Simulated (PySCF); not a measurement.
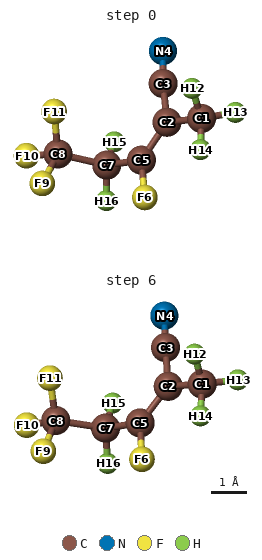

The structure of C6H5F4N before (top) and after (bottom) a relaxation, at one scale.

Style: ball-and-stick. Shown from a free direction.

The start comes from GFN2-xTB. Its atoms were then displaced at random by about 0.01 Å.

All numbers below come from PySCF, PBE0-D3(BJ)/def2-SVP geometry optimisation, gas phase. 

> Summarise the run.

Over 6 geometry steps the energy falls by 0.149 eV. The atom that moves furthest after the best rigid fit is F6 (0.14 Å). By element the largest moves are F 0.14 Å, H 0.13 Å, N 0.08 Å, C 0.08 Å. Some distances before and after: C1–H14 1.059 → 1.096 Å, C1–C2 1.531 → 1.499 Å, C8–F10 1.351 → 1.333 Å, C1–H13 1.085 → 1.101 Å. Among the angles between lasting bonds that change: C2–C1–H13 106.3° → 110.6°, C2–C3–N4 175.0° → 178.4°, H12–C1–H14 111.5° → 108.8°. Cost: 2.3 min on 1 thread of Intel(R) Xeon(R) Platinum 8259CL CPU @ 2.50GHz (shared host).
